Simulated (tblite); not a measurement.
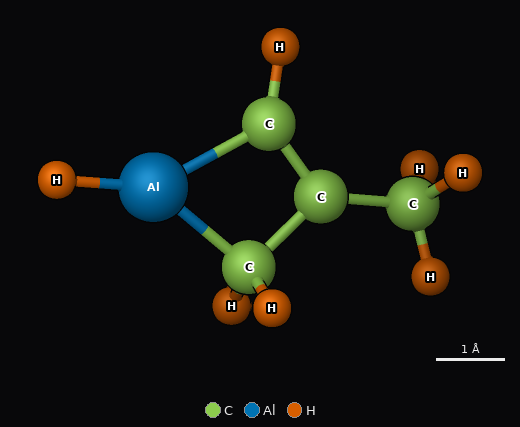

Figure 1. The starting structure (ball-and-stick view, seen at a tilt). Sticks mark near contacts. Bond lengths as drawn: Al–C 1.91 to 2.01 Å, Al–H 1.52 Å, C–C 1.35 to 1.52 Å and C–H 1.07 to 1.18 Å.

**Run report: C$_{4}$H$_{7}$Al, geometry relaxation (part 1 of 3)**

The run: geometry relaxation of C$_{4}$H$_{7}$Al, SMILES CC1=[CH][AlH][CH2]1. Method and program: IPEA1-xTB, R-SCC (tblite 0.8.0).

The geometry: force field.

**The program's output**
```
Step     Time          Energy          fmax
FIRE:    0 19:16:59     -400.030606        6.014310
FIRE:    1 19:16:59     -400.793747        2.885521
FIRE:    2 19:16:59     -401.031951        4.344619
FIRE:    3 19:16:59     -401.178376        3.212749
FIRE:    4 19:16:59     -401.338808        1.849503
FIRE:    5 19:16:59     -401.417382        2.219933
FIRE:    6 19:16:59     -401.440922        2.877722
FIRE:    7 19:16:59     -401.452896        2.722732
FIRE:    8 19:16:59     -401.474876        2.421676
FIRE:    9 19:16:59     -401.503366        1.993005
FIRE:   10 19:16:59     -401.534167        1.465691
FIRE:   11 19:16:59     -401.563453        1.006661
FIRE:   12 19:16:59     -401.588925        0.989329
FIRE:   13 19:16:59     -401.610664        1.131053
FIRE:   14 19:16:59     -401.633028        1.285975
FIRE:   15 19:16:59     -401.659825        1.366020
FIRE:   16 19:16:59     -401.695002        1.310058
FIRE:   17 19:16:59     -401.739423        1.124695
FIRE:   18 19:16:59     -401.788727        0.813200
FIRE:   19 19:16:59     -401.835540        0.632856
FIRE:   20 19:16:59     -401.875749        0.735562
FIRE:   21 19:16:59     -401.911393        0.728439
FIRE:   22 19:16:59     -401.947200        0.667994
FIRE:   23 19:16:59     -401.981518        0.631911
FIRE:   24 19:16:59     -402.000560        0.613687
FIRE:   25 19:16:59     -402.007967        1.039160
FIRE:   26 19:16:59     -402.011389        0.878163
FIRE:   27 19:16:59     -402.016567        0.588865
FIRE:   28 19:16:59     -402.021284        0.333005
FIRE:   29 19:16:59     -402.024311        0.395349
FIRE:   30 19:16:59     -402.026239        0.429370
FIRE:   31 19:16:59     -402.028494        0.430119
FIRE:   32 19:16:59     -402.031792        0.389166
FIRE:   33 19:16:59     -402.036134        0.282230
FIRE:   34 19:16:59     -402.040089        0.219143
FIRE:   35 19:16:59     -402.042267        0.301631
FIRE:   36 19:16:59     -402.042997        0.317081
FIRE:   37 19:16:59     -402.043266        0.293270
FIRE:   38 19:16:59     -402.043726        0.247862
FIRE:   39 19:16:59     -402.044252        0.184962
FIRE:   40 19:16:59     -402.044710        0.111376
FIRE:   41 19:17:00     -402.045013        0.108123
FIRE:   42 19:17:00     -402.045158        0.124902
FIRE:   43 19:17:00     -402.045233        0.167411
FIRE:   44 19:17:00     -402.045354        0.182594
FIRE:   45 19:17:00     -402.045615        0.165825
FIRE:   46 19:17:00     -402.046052        0.121948
FIRE:   47 19:17:00     -402.046598        0.095205
FIRE:   48 19:17:00     -402.047101        0.092183
FIRE:   49 19:17:00     -402.047465        0.093771
FIRE:   50 19:17:00     -402.047805        0.122041
FIRE:   51 19:17:00     -402.048326        0.143696
FIRE:   52 19:17:00     -402.048998        0.107779
FIRE:   53 19:17:00     -402.049511        0.090736
FIRE:   54 19:17:00     -402.049969        0.108513
FIRE:   55 19:17:00     -402.050677        0.062247
FIRE:   56 19:17:00     -402.051062        0.122171
FIRE:   57 19:17:00     -402.051517        0.082075
FIRE:   58 19:17:00     -402.051763        0.116059
FIRE:   59 19:17:00     -402.051866        0.067870
FIRE:   60 19:17:00     -402.051946        0.025676
converged: True after 60 steps
Potential energy: -38792.115890 kJ/mol
Dipole: 0.8419 D
C1 -0.0570
C2 -0.0039
C3 -0.1256
Al4 +0.2602
C5 -0.1150
H6 +0.0284
H7 +0.0284
H8 +0.0236
H9 +0.0191
H10 -0.1006
H11 +0.0212
H12 +0.0212
Final positions (angstrom):
C     -1.337454    -0.489331     0.871522
C     -0.076018     0.006293     0.234017
C      0.945883     0.660627     0.854460
Al     1.879929     0.739768    -0.868148
C      0.156270    -0.209448    -1.266423
H     -1.888609     0.341546     1.318759
H     -1.106641    -1.208056     1.661526
H     -1.982134    -0.976885     0.138153
H      0.870641     0.864272     1.927059
H      3.180314     1.249169    -1.476819
H      0.095739    -1.283080    -1.512130
H     -0.661018     0.249925    -1.847776
largest displacement 0.3065 angstrom
```

**Trajectory as extended XYZ (Å, eV, eV/Å), 39 of the 61 frames kept, from step=0 to step=60**
```
12
Properties=species:S:1:pos:R:3:forces:R:3 step=0 energy=-400.03061
C    -1.4617   -0.5965    0.9415   -2.2642   2.9308  -0.7869
C    -0.2623   -0.0729    0.2754    3.9618   1.6157  -0.2734
C     0.8187    0.5915    0.7439    3.1014   2.4316   4.5432
Al    1.9177    0.7243   -0.9388    0.1928   0.5560   1.3219
C     0.2365   -0.1434   -1.1639   -2.3115  -2.1338  -3.1080
H    -2.0505    0.3244    1.3751    1.3115  -2.2543  -0.7003
H    -1.2295   -1.2796    1.7296    0.0595  -0.5680   0.5605
H    -2.1227   -1.0249    0.1700    0.1449  -0.2365   0.6233
H     1.1270    0.9597    1.7889   -1.8457  -0.9506  -0.4866
H     3.1797    1.2240   -1.6266   -0.1362  -0.0711   0.1718
H     0.3494   -1.1900   -1.4515   -1.0525  -0.7049  -0.9038
H    -0.4254    0.4282   -1.8094   -1.1618  -0.6150  -0.9617
12
Properties=species:S:1:pos:R:3:forces:R:3 step=2 energy=-401.03195
C    -1.4984   -0.5293    0.9243    3.5728  -1.9372  -0.5281
C    -0.1565   -0.0267    0.2739    0.1620   0.4613   0.4111
C     0.8950    0.6472    0.8416    0.0236  -0.9350  -3.6888
Al    1.9179    0.7376   -0.8998   -0.5592  -0.0649   0.7242
C     0.1827   -0.1921   -1.2348    0.7560   0.8401   1.0799
H    -2.0196    0.2708    1.3589   -0.8783   1.4784   0.7658
H    -1.2317   -1.2852    1.7341   -0.4386   1.1834  -1.2185
H    -2.1203   -1.0315    0.1844    0.0812   0.0617  -0.0548
H     1.0778    0.9387    1.7952   -0.3512   0.7899   4.2577
H     3.1768    1.2225   -1.6216    0.0219   0.0349   0.1723
H     0.3172   -1.2185   -1.4809   -0.9979  -1.4762  -0.9439
H    -0.4641    0.4111   -1.8411   -1.3924  -0.4365  -0.9769
12
Properties=species:S:1:pos:R:3:forces:R:3 step=3 energy=-401.17838
C    -1.4894   -0.5341    0.9230    2.9263  -1.2568  -0.4084
C    -0.1561   -0.0255    0.2750    0.0527   0.2835   0.1951
C     0.8951    0.6449    0.8324    0.4290  -0.4061  -2.2250
Al    1.9165    0.7375   -0.8980   -0.4629  -0.0335   0.6241
C     0.1846   -0.1900   -1.2321    0.5988   0.6089   0.7653
H    -2.0218    0.2745    1.3608   -0.5370   0.9813   0.4978
H    -1.2328   -1.2822    1.7310   -0.3301   0.9945  -1.0470
H    -2.1201   -1.0314    0.1843    0.1614   0.0759  -0.0215
H     1.0770    0.9407    1.8059   -0.5401   0.4577   3.1338
H     3.1768    1.2226   -1.6212   -0.0085   0.0223   0.1928
H     0.3147   -1.2222   -1.4833   -1.0172  -1.2059  -0.8537
H    -0.4675    0.4100   -1.8435   -1.2726  -0.5218  -0.8532
12
Properties=species:S:1:pos:R:3:forces:R:3 step=5 energy=-401.41738
C    -1.4521   -0.5498    0.9175    0.5123   0.8752  -0.3249
C    -0.1553   -0.0219    0.2773    0.0999  -0.0940  -0.3895
C     0.9008    0.6399    0.8042    1.2049   0.8679   1.6502
Al    1.9106    0.7371   -0.8900   -0.0688   0.0949   0.2366
C     0.1921   -0.1823   -1.2226   -0.0581  -0.2138  -0.4125
H    -2.0284    0.2869    1.3671    0.5371  -0.4624  -0.2799
H    -1.2369   -1.2695    1.7177    0.1077   0.1947  -0.2622
H    -2.1178   -1.0304    0.1841    0.5118   0.1607   0.1351
H     1.0699    0.9466    1.8464   -0.9112  -0.3558   0.2273
H     3.1767    1.2229   -1.6186   -0.1257  -0.0261   0.2689
H     0.3014   -1.2376   -1.4943   -1.0332  -0.2248  -0.4943
H    -0.4840    0.4030   -1.8545   -0.7766  -0.8164  -0.3548
12
Properties=species:S:1:pos:R:3:forces:R:3 step=6 energy=-401.44092
C    -1.4312   -0.5535    0.9134   -0.6182   1.5539  -0.4017
C    -0.1546   -0.0207    0.2766    0.6076   0.0466  -0.4410
C     0.9094    0.6415    0.7982    0.9478   0.9553   2.5437
Al    1.9074    0.7373   -0.8850    0.1184   0.1523   0.0593
C     0.1956   -0.1795   -1.2198   -0.3881  -0.5444  -0.9037
H    -2.0292    0.2908    1.3689    0.9182  -0.8823  -0.5246
H    -1.2385   -1.2624    1.7098    0.3214  -0.1937   0.1513
H    -2.1144   -1.0291    0.1846    0.6876   0.2155   0.1976
H     1.0621    0.9477    1.8671   -0.9225  -0.5434  -0.5775
H     3.1760    1.2229   -1.6161   -0.1772  -0.0466   0.3010
H     0.2900   -1.2463   -1.5021   -0.9894   0.2109  -0.3080
H    -0.4957    0.3959   -1.8615   -0.5056  -0.9241  -0.0966
12
Properties=species:S:1:pos:R:3:forces:R:3 step=8 energy=-401.47488
C    -1.4324   -0.5506    0.9127   -0.4492   1.3397  -0.3439
C    -0.1535   -0.0205    0.2758    0.6883   0.1359  -0.3449
C     0.9111    0.6433    0.8028    0.7792   0.7824   2.1553
Al    1.9076    0.7376   -0.8848    0.0804   0.1370   0.0938
C     0.1949   -0.1805   -1.2215   -0.3284  -0.4705  -0.7914
H    -2.0275    0.2892    1.3679    0.8358  -0.7573  -0.4704
H    -1.2379   -1.2627    1.7101    0.2964  -0.1073   0.0631
H    -2.1131   -1.0287    0.1850    0.6526   0.2094   0.1646
H     1.0604    0.9467    1.8661   -0.8902  -0.4858  -0.3838
H     3.1757    1.2228   -1.6155   -0.1659  -0.0414   0.2939
H     0.2882   -1.2459   -1.5026   -0.9759   0.1561  -0.3201
H    -0.4967    0.3941   -1.8617   -0.5231  -0.8982  -0.1161
12
Properties=species:S:1:pos:R:3:forces:R:3 step=9 energy=-401.50337
C    -1.4333   -0.5479    0.9120   -0.2866   1.1368  -0.2954
C    -0.1522   -0.0204    0.2751    0.7520   0.2131  -0.2576
C     0.9128    0.6449    0.8073    0.6286   0.6230   1.7857
Al    1.9078    0.7379   -0.8847    0.0455   0.1228   0.1256
C     0.1942   -0.1815   -1.2231   -0.2718  -0.4003  -0.6856
H    -2.0259    0.2877    1.3670    0.7555  -0.6354  -0.4168
H    -1.2373   -1.2630    1.7103    0.2736  -0.0283  -0.0167
H    -2.1118   -1.0283    0.1853    0.6199   0.2036   0.1331
H     1.0587    0.9457    1.8652   -0.8592  -0.4296  -0.1944
H     3.1754    1.2227   -1.6150   -0.1552  -0.0364   0.2870
H     0.2863   -1.2455   -1.5032   -0.9627   0.1038  -0.3310
H    -0.4976    0.3924   -1.8619   -0.5396  -0.8731  -0.1340
12
Properties=species:S:1:pos:R:3:forces:R:3 step=11 energy=-401.56345
C    -1.4356   -0.5405    0.9100    0.1585   0.5985  -0.1967
C    -0.1481   -0.0194    0.2732    0.8499   0.3755  -0.0484
C     0.9170    0.6492    0.8190    0.2776   0.2262   0.8058
Al    1.9082    0.7387   -0.8841   -0.0416   0.0861   0.2036
C     0.1924   -0.1841   -1.2274   -0.1209  -0.2118  -0.4062
H    -2.0212    0.2835    1.3644    0.5299  -0.2928  -0.2627
H    -1.2356   -1.2634    1.7105    0.2184   0.1665  -0.2098
H    -2.1081   -1.0271    0.1862    0.5350   0.1881   0.0475
H     1.0536    0.9430    1.8634   -0.7748  -0.2748   0.3309
H     3.1744    1.2225   -1.6133   -0.1262  -0.0231   0.2685
H     0.2807   -1.2447   -1.5051   -0.9241  -0.0362  -0.3549
H    -0.5007    0.3872   -1.8626   -0.5816  -0.8022  -0.1776
12
Properties=species:S:1:pos:R:3:forces:R:3 step=13 energy=-401.61066
C    -1.4367   -0.5322    0.9077    0.6583   0.0258  -0.1411
C    -0.1413   -0.0171    0.2716    0.7905   0.4506   0.1181
C     0.9216    0.6535    0.8317    0.0099  -0.1307  -0.1964
Al    1.9083    0.7396   -0.8827   -0.1220   0.0482   0.2704
C     0.1905   -0.1870   -1.2326    0.0437  -0.0050  -0.1062
H    -2.0152    0.2790    1.3612    0.2666   0.1107  -0.0769
H    -1.2334   -1.2631    1.7098    0.1730   0.3450  -0.3798
H    -2.1029   -1.0253    0.1871    0.4473   0.1707  -0.0529
H     1.0462    0.9397    1.8634   -0.6824  -0.1076   0.8956
H     3.1732    1.2222   -1.6108   -0.0937  -0.0081   0.2475
H     0.2723   -1.2443   -1.5081   -0.8713  -0.1857  -0.3660
H    -0.5056    0.3797   -1.8639   -0.6200  -0.7137  -0.2124
12
Properties=species:S:1:pos:R:3:forces:R:3 step=14 energy=-401.63303
C    -1.4360   -0.5280    0.9063    0.8873  -0.2224  -0.1335
C    -0.1365   -0.0151    0.2710    0.6633   0.4226   0.1540
C     0.9238    0.6553    0.8376   -0.0466  -0.2432  -0.5850
Al    1.9082    0.7402   -0.8816   -0.1500   0.0314   0.2882
C     0.1896   -0.1885   -1.2354    0.1193   0.0901   0.0307
H    -2.0118    0.2770    1.3595    0.1416   0.3065   0.0132
H    -1.2320   -1.2623    1.7087    0.1625   0.4076  -0.4359
H    -2.0995   -1.0242    0.1875    0.4090   0.1620  -0.1061
H     1.0413    0.9379    1.8651   -0.6405  -0.0403   1.1144
H     3.1723    1.2221   -1.6091   -0.0776  -0.0006   0.2373
H     0.2665   -1.2444   -1.5103   -0.8379  -0.2496  -0.3590
H    -0.5092    0.3747   -1.8650   -0.6304  -0.6642  -0.2184
12
Properties=species:S:1:pos:R:3:forces:R:3 step=16 energy=-401.69500
C    -1.4299   -0.5213    0.9028    1.1295  -0.4624  -0.1384
C    -0.1239   -0.0092    0.2706    0.1975   0.1926   0.0677
C     0.9280    0.6577    0.8458    0.0658  -0.2201  -0.7873
Al    1.9071    0.7415   -0.8778   -0.1568   0.0109   0.2657
C     0.1886   -0.1908   -1.2404    0.2106   0.2060   0.2056
H    -2.0045    0.2749    1.3563   -0.0033   0.5569   0.1184
H    -1.2283   -1.2586    1.7043    0.1884   0.4241  -0.4385
H    -2.0908   -1.0210    0.1875    0.3633   0.1478  -0.2041
H     1.0286    0.9342    1.8741   -0.5817  -0.0019   1.1738
H     3.1704    1.2218   -1.6046   -0.0522   0.0116   0.2212
H     0.2510   -1.2459   -1.5163   -0.7527  -0.3023  -0.2998
H    -0.5194    0.3616   -1.8681   -0.6084  -0.5633  -0.1843
12
Properties=species:S:1:pos:R:3:forces:R:3 step=17 energy=-401.73942
C    -1.4234   -0.5193    0.9007    1.0509  -0.3765  -0.1374
C    -0.1169   -0.0056    0.2707   -0.0925   0.0060  -0.0572
C     0.9302    0.6581    0.8474    0.2175  -0.0718  -0.5123
Al    1.9060    0.7421   -0.8751   -0.1268   0.0107   0.2180
C     0.1888   -0.1913   -1.2424    0.1998   0.1979   0.2090
H    -2.0009    0.2755    1.3551    0.0227   0.5478   0.0990
H    -1.2260   -1.2554    1.7008    0.2327   0.3560  -0.3643
H    -2.0853   -1.0190    0.1869    0.3645   0.1445  -0.2391
H     1.0204    0.9324    1.8823   -0.5628  -0.0469   0.9422
H     3.1693    1.2217   -1.6017   -0.0457   0.0149   0.2169
H     0.2410   -1.2476   -1.5203   -0.6976  -0.2661  -0.2400
H    -0.5264    0.3533   -1.8703   -0.5625  -0.5166  -0.1348
12
Properties=species:S:1:pos:R:3:forces:R:3 step=19 energy=-401.83554
C    -1.4018   -0.5181    0.8952    0.3578   0.1949  -0.1230
C    -0.1046    0.0011    0.2698   -0.3676  -0.2628  -0.2965
C     0.9371    0.6590    0.8475    0.3757   0.2539   0.4415
Al    1.9030    0.7436   -0.8680   -0.0091   0.0319   0.0692
C     0.1906   -0.1907   -1.2445    0.0094   0.0100   0.0066
H    -1.9931    0.2813    1.3533    0.3015   0.2231  -0.1015
H    -1.2189   -1.2463    1.6909    0.3779   0.0638  -0.0579
H    -2.0711   -1.0137    0.1836    0.4189   0.1524  -0.2517
H     0.9992    0.9280    1.9059   -0.5001  -0.2108   0.1194
H     3.1666    1.2216   -1.5939   -0.0474   0.0145   0.2155
H     0.2149   -1.2531   -1.5300   -0.5417  -0.0445  -0.0563
H    -0.5450    0.3322   -1.8755   -0.3753  -0.4264   0.0348
```

The tblite run behind this (12 atoms in its input) took 3.9 s of wall time on one thread of Intel Xeon at 2.5 GHz (Skylake/Cascade Lake). The host was shared with other jobs, which can slow a run.
